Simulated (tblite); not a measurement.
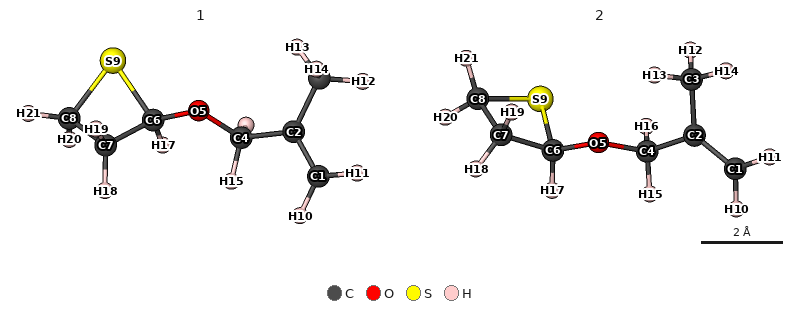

Two geometries of C$_{7}$H$_{12}$OS, drawn at one scale. One is the start of a relaxation, the other its converged end. A ball-and-stick model, seen at a tilt.

Theory: tblite, GFN2-xTB geometry optimisation, gas phase. 

Which geometry has the lower energy?

Structure 2 is the relaxed one. The energy falls by 1.063 eV in 153 geometry steps. The largest moves after the best rigid fit, 1.94 Å, are those of H12 and H13. Largest moves by element: H 1.94 Å, S 1.57 Å, O 0.79 Å, C 0.75 Å. Near-neighbour distances that change, for instance: C6–S9 1.802 → 1.871 Å, C3–H14 1.127 → 1.086 Å, C4–O5 1.383 → 1.420 Å, C8–S9 1.795 → 1.831 Å. Bond angles that change, for instance: C6–C7–C8 87.2° → 96.9°, S9–C6–H17 116.7° → 107.6°, C6–C7–H19 116.9° → 109.0°. Groups turn about C2–C3 by about 70°, O5–C6 by about 60°, C6–S9 by about 25°.

Time and hardware: the GFN2-xTB geometry optimisation behind this (21 atoms in its input) took 1.3 s (wall time) on one thread of Arm Neoverse V1, with a peak memory of 0.18 GiB. The host was shared with other jobs.
